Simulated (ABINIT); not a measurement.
## BiS: phonons q calculation (part 1 of 3)

The run: phonons q calculation of BiS (Pm-3m, 2 atoms in the cell). Method and program: Kohn-Sham DFT of a periodic cell, PBE with D3(BJ), JTH PAW PBE v2.0, no spin polarisation (ABINIT 10.8.3).

The structure was made by swapping elements on the sites of another compound; it need not be a known phase. The geometry was changed: volume scaled by 0.96.

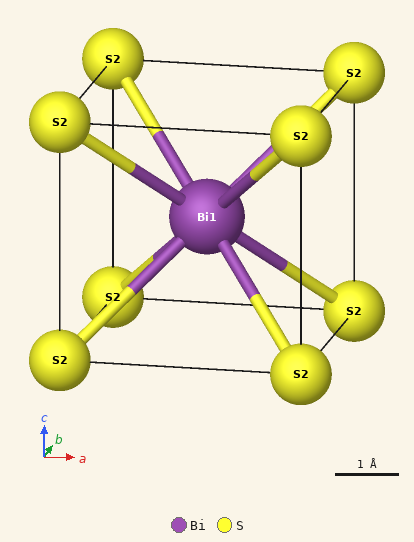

Fig. 1: The input geometry (ball-and-stick view of the cell of the calculation, seen slightly off an axis; atoms are numbered from 1 in the order of the input). An atom can appear more than once, as a periodic image.

The input:
```
# Datasets
ndtset 3

# Pseudopotentials
pp_dirpath "./"
pseudos "Bi.GGA_PBE-JTH.xml, S.GGA_PBE-JTH.xml"

# Structure
acell 3*1.0
rprim
     7.4622334151     0.0000000000     0.0000000000
     0.0000000000     7.4622334151     0.0000000000
     0.0000000000     0.0000000000     7.4622334151
ntypat 2
znucl 83 16
natom 2
typat 1 2
chkprim 0
chksymtnons 0
tolsym 1.0e-6
xred
            1/2            1/2            1/2
            0.0            0.0            0.0

# Plane-wave basis
ecut 19.0
pawecutdg 38.0
pawxcdev 0

# k points
ngkpt 4 4 4
nshiftk 1
shiftk 0.5 0.5 0.5

# Exchange and correlation
ixc 11
vdw_xc 7

# Bands and occupations
nband 19
occopt 3
tsmear 0.00183747

# SCF cycle
nstep 80

# Output
prteig 0
prtebands 0
prtwf 0
prtden 0
prtpot 0

# Dataset 1: ground state
kptopt1 1
tolvrs1 1.0e-11
prtwf1 1
tolwfr1 1.0e-14
nbdbuf1 4
nline1 6

# Dataset 2: atomic displacements at q = 0.5 0.5 0.0
rfphon2 1
rfatpol2 1 2
rfdir2 1 1 1
getwfk2 1
kptopt2 3
nqpt2 1
qpt2 1/2 1/2 0.0
tolvrs2 1.0e-7

# Dataset 3: atomic displacements at q = 0.5 0.5 0.5
rfphon3 1
rfatpol3 1 2
rfdir3 1 1 1
getwfk3 1
kptopt3 3
nqpt3 1
qpt3 1/2 1/2 1/2
tolvrs3 1.0e-7
```

Command:
```bash
abinit run.abi > log 2>&1
```

The program's output:
```
.Version 10.8.3 of ABINIT
 DATASET    1 : space group Pm -3 m (#221); Bravais cP (primitive cubic)
================================================================================
 Values of the parameters that define the memory need for DATASET  1.
     intxc =       0    ionmov =       0      iscf =      17    lmnmax =      18
     lnmax =       6     mgfft =      30  mpssoang =       3    mqgrid =    3001
     natom =       2  nloc_mem =       2    nspden =       1   nspinor =       1
    nsppol =       1      nsym =      48    n1xccc =       1    ntypat =       2
    occopt =       3   xclevel =       2
       mpw =        1659          nfft =       27000          nkpt =           4
 PAW method is used; the additional fine FFT grid is defined by:
   mgfftf=        45    nfftf =     91125
================================================================================
================================================================================

 DATASET    2 : space group Pm -3 m (#221); Bravais cP (primitive cubic)
================================================================================
 Values of the parameters that define the memory need for DATASET  2 (RF).
     intxc =       0      iscf =       7    lmnmax =      18     lnmax =       6
     mgfft =      32  mpssoang =       3    mqgrid =    3001     natom =       2
  nloc_mem =       2    nspden =       1   nspinor =       1    nsppol =       1
      nsym =      48    n1xccc =       1    ntypat =       2    occopt =       3
   xclevel =       2
      nfft =       32768          nkpt =          64
================================================================================
================================================================================

 DATASET    3 : space group Pm -3 m (#221); Bravais cP (primitive cubic)
================================================================================
 Values of the parameters that define the memory need for DATASET  3 (RF).
     intxc =       0      iscf =       7    lmnmax =      18     lnmax =       6
     mgfft =      32  mpssoang =       3    mqgrid =    3001     natom =       2
  nloc_mem =       2    nspden =       1   nspinor =       1    nsppol =       1
      nsym =      48    n1xccc =       1    ntypat =       2    occopt =       3
   xclevel =       2
      nfft =       32768          nkpt =          64
================================================================================
================================================================================

--------------------------------------------------------------------------------
------------- Echo of variables that govern the present computation ------------
--------------------------------------------------------------------------------
 -outvars: echo values of preprocessed input variables --------
            acell      1.0000000000E+00  1.0000000000E+00  1.0000000000E+00 Bohr
              amu      2.08980370E+02  3.20660000E+01
          chkprim           0
      chksymtnons           0
             ecut      1.90000000E+01 Hartree
           getwfk1          0
           getwfk2          1
           getwfk3          1
             iscf1         17
             iscf2          7
             iscf3          7
              ixc          11
           jdtset        1    2    3
                       outvar_i_n : Printing only first  50 k-points.
           kptopt1          1
           kptopt2          3
           kptopt3          3
         kptrlatt        4    0    0      0    4    0      0    0    4
          kptrlen      2.98489337E+01
            natom           2
            nband1         19
            nband2         19
            nband3         19
           nbdbuf1          4
           nbdbuf2          2
           nbdbuf3          2
           ndtset           3
            ngfft1         30      30      30
            ngfft2         32      32      32
            ngfft3         32      32      32
          ngfftdg          45      45      45
             nkpt1          4
             nkpt2         64
             nkpt3         64
            nline1          6
            nline2          4
            nline3          4
             nqpt1          0
             nqpt2          1
             nqpt3          1
            nstep          80
             nsym          48
           ntypat           2
                       prtocc : prtvol=0, do not print more k-points.
                       prtocc : prtvol=0, do not print more k-points.
           occopt           3
        optdriver1          0
        optdriver2          1
        optdriver3          1
        pawecutdg      3.80000000E+01 Hartree
         pawxcdev           0
           prtden           0
        prtebands           0
           prteig           0
            prtwf1          1
            prtwf2          0
            prtwf3          0
              qpt1     0.00000000E+00  0.00000000E+00  0.00000000E+00
              qpt2     5.00000000E-01  5.00000000E-01  0.00000000E+00
              qpt3     5.00000000E-01  5.00000000E-01  5.00000000E-01
           rfphon1          0
           rfphon2          1
           rfphon3          1
            rprim      7.4622334151E+00  0.0000000000E+00  0.0000000000E+00
                       0.0000000000E+00  7.4622334151E+00  0.0000000000E+00
                       0.0000000000E+00  0.0000000000E+00  7.4622334151E+00
           shiftk      5.00000000E-01  5.00000000E-01  5.00000000E-01
          spgroup         221
           tolsym      1.00000000E-06
           tolvrs1     1.00000000E-11
           tolvrs2     1.00000000E-07
           tolvrs3     1.00000000E-07
           tolwfr1     1.00000000E-14
           tolwfr2     0.00000000E+00
           tolwfr3     0.00000000E+00
           tsmear      1.83747000E-03 Hartree
            typat      1  2
           useylm           1
           vdw_xc           7
                       outvars : Printing only first  50 k-points.
           xangst      1.9744219315E+00  1.9744219315E+00  1.9744219315E+00
                       0.0000000000E+00  0.0000000000E+00  0.0000000000E+00
            xcart      3.7311167076E+00  3.7311167076E+00  3.7311167076E+00
                       0.0000000000E+00  0.0000000000E+00  0.0000000000E+00
             xred      5.0000000000E-01  5.0000000000E-01  5.0000000000E-01
                       0.0000000000E+00  0.0000000000E+00  0.0000000000E+00
            znucl       83.00000   16.00000

================================================================================

 chkinp: Checking input parameters for consistency, jdtset=   1.

 chkinp: Checking input parameters for consistency, jdtset=   2.

 chkinp: Checking input parameters for consistency, jdtset=   3.

================================================================================
== DATASET  1 ==================================================================

--- !DatasetInfo
iteration_state: {dtset: 1, }
dimensions: {natom: 2, nkpt: 4, mband: 19, nsppol: 1, nspinor: 1, nspden: 1, mpw: 1659, }
cutoff_energies: {ecut:  19.0, pawecutdg:  38.0, }
electrons: {nelect:   2.10000000E+01, charge:   0.00000000E+00, occopt:   3.00000000E+00, tsmear:   1.83747000E-03, }
meta: {optdriver: 0, ionmov: 0, optcell: 0, iscf: 17, paral_kgb: 0, }
...

 Exchange-correlation functional for the present dataset will be:
  GGA: Perdew-Burke-Ernzerhof functional - ixc=11
  J.P.Perdew, K.Burke, M.Ernzerhof, PRL 77, 3865 (1996)

 Real(R)+Recip(G) space primitive vectors, cartesian coordinates (Bohr,Bohr^-1):
 R(1)=  7.4622334  0.0000000  0.0000000  G(1)=  0.1340081  0.0000000  0.0000000
 R(2)=  0.0000000  7.4622334  0.0000000  G(2)=  0.0000000  0.1340081  0.0000000
 R(3)=  0.0000000  0.0000000  7.4622334  G(3)=  0.0000000  0.0000000  0.1340081
 Unit cell volume ucvol=  4.1553393E+02 bohr^3
 Angles (23,13,12)=  9.00000000E+01  9.00000000E+01  9.00000000E+01 degrees

 Coarse grid specifications (used for wave-functions):

 getcut: wavevector=  0.0000  0.0000  0.0000  ngfft=  30  30  30
         ecut(hartree)=     19.000   => boxcut(ratio)=   2.04885

 Fine grid specifications (used for densities):

 getcut: wavevector=  0.0000  0.0000  0.0000  ngfft=  45  45  45
         ecut(hartree)=     38.000   => boxcut(ratio)=   2.12484

--- Pseudopotential description ------------------------------------------------
- pspini: atom type   1  psp file is ./Bi.GGA_PBE-JTH.xml
 Pseudopotential format is: paw10
 basis_size (lnmax)=  6 (lmn_size= 18), orbitals=   0   0   1   1   2   2
 Spheres core radius: rc_sph= 2.41230754
 Shapefunction is BESSEL type: shapef(r,l)=aa(1,l)*jl(q(1,l)*r)+aa(2,l)*jl(q(2,l)*r)
 Radius for shape functions =  2.20555141
 Compensation charge density is not taken into account in XC energy/potential

- pspini: atom type   2  psp file is ./S.GGA_PBE-JTH.xml
 Pseudopotential format is: paw10
 basis_size (lnmax)=  4 (lmn_size=  8), orbitals=   0   0   1   1
 Spheres core radius: rc_sph= 1.90380259
 Shapefunction is SIN type: shapef(r)=[sin(pi*r/rshp)/(pi*r/rshp)]**2
 Radius for shape functions =  1.40128485
 Compensation charge density is not taken into account in XC energy/potential

   6.55181504E+02                                ecore*ucvol(ha*bohr**3)
--------------------------------------------------------------------------------

================================================================================

--- !BeginCycle
iteration_state: {dtset: 1, }
solver: {iscf: 17, nstep: 80, nline: 6, wfoptalg: 10, }
tolerances: {tolwfr: 1.00E-14, tolvrs: 1.00E-11, }
...

     iter   Etot(hartree)      deltaE(h)  residm     nres2
 ETOT  1  -81.734834155335    -8.173E+01 1.978E+00 2.412E+00
 ETOT  2  -82.480923274537    -7.461E-01 7.218E-04 8.914E-01
 ETOT  3  -82.474830228969     6.093E-03 7.661E-04 1.082E-01
 ETOT  4  -82.475376646705    -5.464E-04 1.546E-05 4.715E-02
 ETOT  5  -82.475415883072    -3.924E-05 9.341E-05 2.404E-03
 ETOT  6  -82.475425135845    -9.253E-06 8.172E-06 3.031E-04
 ETOT  7  -82.475427080488    -1.945E-06 3.474E-07 8.787E-05
 ETOT  8  -82.475426910981     1.695E-07 8.511E-08 3.596E-06
 ETOT  9  -82.475426957238    -4.626E-08 6.759E-09 7.553E-07
 ETOT 10  -82.475426953137     4.100E-09 6.150E-10 1.572E-07
 ETOT 11  -82.475426953316    -1.782E-10 3.482E-11 2.105E-08
 ETOT 12  -82.475426953283     3.281E-11 4.980E-12 9.158E-10
 ETOT 13  -82.475426953270     1.306E-11 7.948E-14 1.144E-09
 ETOT 14  -82.475426953268     1.890E-12 5.326E-14 8.456E-11
 ETOT 15  -82.475426953267     8.242E-13 9.948E-15 3.911E-12

 At SCF step   15  max residual=  9.95E-15 < tolwfr=  1.00E-14 AND nres2   =  3.91E-12 < tolvrs=  1.00E-11 =>converged.

 Cartesian components of stress tensor (hartree/bohr^3)
  sigma(1 1)=  4.24322998E-04  sigma(3 2)=  0.00000000E+00
  sigma(2 2)=  4.24322998E-04  sigma(3 1)=  0.00000000E+00
  sigma(3 3)=  4.24322998E-04  sigma(2 1)=  0.00000000E+00

--- !ResultsGS
iteration_state: {dtset: 1, }
comment   : Summary of ground state results
lattice_vectors:
- [  7.4622334,   0.0000000,   0.0000000, ]
- [  0.0000000,   7.4622334,   0.0000000, ]
- [  0.0000000,   0.0000000,   7.4622334, ]
lattice_lengths: [   7.46223,    7.46223,    7.46223, ]
lattice_angles: [ 90.000,  90.000,  90.000, ] # degrees, (23, 13, 12)
lattice_volume:   4.1553393E+02
convergence: {deltae:  8.242E-13, res2:  3.911E-12, residm:  9.948E-15, diffor: null, }
etotal    :  -8.24754270E+01
entropy   :   0.00000000E+00
fermie    :   1.88565543E-01
cartesian_stress_tensor: # hartree/bohr^3
- [  4.24322998E-04,   0.00000000E+00,   0.00000000E+00, ]
- [  0.00000000E+00,   4.24322998E-04,   0.00000000E+00, ]
- [  0.00000000E+00,   0.00000000E+00,   4.24322998E-04, ]
pressure_GPa:  -1.2484E+01
xred      :
- [  5.0000E-01,   5.0000E-01,   5.0000E-01, Bi]
- [  0.0000E+00,   0.0000E+00,   0.0000E+00,  S]
cartesian_forces: # hartree/bohr
- [ -0.00000000E+00,  -0.00000000E+00,  -0.00000000E+00, ]
- [ -0.00000000E+00,  -0.00000000E+00,  -0.00000000E+00, ]
force_length_stats: {min:   0.00000000E+00, max:   0.00000000E+00, mean:   0.00000000E+00, }
...

 Integrated electronic density in atomic spheres:
 ------------------------------------------------
 Atom  Sphere_radius  Integrated_density
    1        2.41231         11.93370472
    2        1.90380          3.42161572

================================================================================

 ----iterations are completed or convergence reached----

 Mean square residual over all n,k,spin=   47.372E-16; max=  99.478E-16
 reduced coordinates (array xred) for    2 atoms
       0.500000000000      0.500000000000      0.500000000000
       0.000000000000      0.000000000000      0.000000000000
 rms dE/dt=  0.0000E+00; max dE/dt=  0.0000E+00; dE/dt below (all hartree)
    1       0.000000000000      0.000000000000      0.000000000000
    2       0.000000000000      0.000000000000      0.000000000000

 cartesian coordinates (angstrom) at end:
    1      1.97442193151542     1.97442193151542     1.97442193151542
    2      0.00000000000000     0.00000000000000     0.00000000000000

 cartesian forces (hartree/bohr) at end:
    1     -0.00000000000000    -0.00000000000000    -0.00000000000000
    2     -0.00000000000000    -0.00000000000000    -0.00000000000000
 frms,max,avg= 0.0000000E+00 0.0000000E+00   0.000E+00  0.000E+00  0.000E+00 h/b

 cartesian forces (eV/Angstrom) at end:
    1     -0.00000000000000    -0.00000000000000    -0.00000000000000
    2     -0.00000000000000    -0.00000000000000    -0.00000000000000
 frms,max,avg= 0.0000000E+00 0.0000000E+00   0.000E+00  0.000E+00  0.000E+00 e/A
 length scales=  1.000000000000  1.000000000000  1.000000000000 bohr
              =  0.529177210544  0.529177210544  0.529177210544 angstroms
 Fermi (or HOMO) energy (hartree) =   0.18857   Average Vxc (hartree)=  -0.33035
 Eigenvalues (hartree) for nkpt=   4  k points:
 kpt#   1, nband= 19, wtk=  0.12500, kpt=  0.1250  0.1250  0.1250 (reduced coord)
  -0.68500   -0.68500   -0.68353   -0.68353   -0.68353   -0.28845   -0.18854    0.09287
   0.09287    0.13385    0.22016    0.26499    0.26499    0.39973    0.39973    0.51523
   0.53940    0.53940    0.63222
      occupation numbers for kpt#   1
   2.00000    2.00000    2.00000    2.00000    2.00000    2.00000    2.00000    2.00000
   2.00000    2.00000    0.00000    0.00000    0.00000    0.00000    0.00000    0.00000
   0.00000    0.00000    0.00000
 prteigrs : prtvol=0 or 1, do not print more k-points.

--- !EnergyTerms
iteration_state     : {dtset: 1, }
comment             : Components of total free energy in Hartree
kinetic             :  8.82110898298935E+00
hartree             :  2.14407992582552E+01
xc                  : -6.06251989479403E+00
Ewald energy        : -5.92907690986269E+01
psp_core            :  1.57672204756403E+00
local_psp           : -7.09224087279417E+01
PAW spherical_terms :  2.19879180805596E+01
VdWaals_dft_d       : -2.53762269553192E-02
internal            : -8.24745255789499E+01
'-kT*entropy'       : -9.01246367578600E-04
total_energy        : -8.24754268253175E+01
total_energy_eV     : -2.24427069514586E+03
...

--- !EnergyTermsDC
iteration_state     : {dtset: 1, }
comment             : '"Double-counting" decomposition of free energy'
band_energy         : -7.05823230844765E+00
Ewald energy        : -5.92907690986269E+01
psp_core            :  1.57672204756403E+00
xc_dc               : -2.10830209849942E+01
PAW spherical_terms :  3.40615086456068E+00
VdWaals_dft_d       : -2.53762269553192E-02
internal            : -8.24745257068994E+01
'-kT*entropy'       : -9.01246367578600E-04
total_energy_dc     : -8.24754269532670E+01
total_energy_dc_eV  : -2.24427069862754E+03
...

--- !EnergyTermsWithPAWCore
iteration_state     : {dtset: 1, }
comment             : 'Components of total free energy, including PAW core contributions'
Total energy        : -2.19301060067750E+04
Total energy DC     : -2.19301060069029E+04
Total energy (eV)   : -5.96748584965662E+05
Total energy DC (eV): -5.96748584969144E+05
...

 Cartesian components of stress tensor (hartree/bohr^3)
  sigma(1 1)=  4.24322998E-04  sigma(3 2)=  0.00000000E+00
  sigma(2 2)=  4.24322998E-04  sigma(3 1)=  0.00000000E+00
  sigma(3 3)=  4.24322998E-04  sigma(2 1)=  0.00000000E+00

-Cartesian components of stress tensor (GPa)         [Pressure= -1.2484E+01 GPa]
- sigma(1 1)=  1.24840136E+01  sigma(3 2)=  0.00000000E+00
- sigma(2 2)=  1.24840136E+01  sigma(3 1)=  0.00000000E+00
- sigma(3 3)=  1.24840136E+01  sigma(2 1)=  0.00000000E+00

================================================================================
== DATASET  2 ==================================================================
```

Cost: the ABINIT run behind this took 4.3 min of wall time on one thread of Intel Xeon 6975P-C (Granite Rapids). The host was shared, so the time is rough.
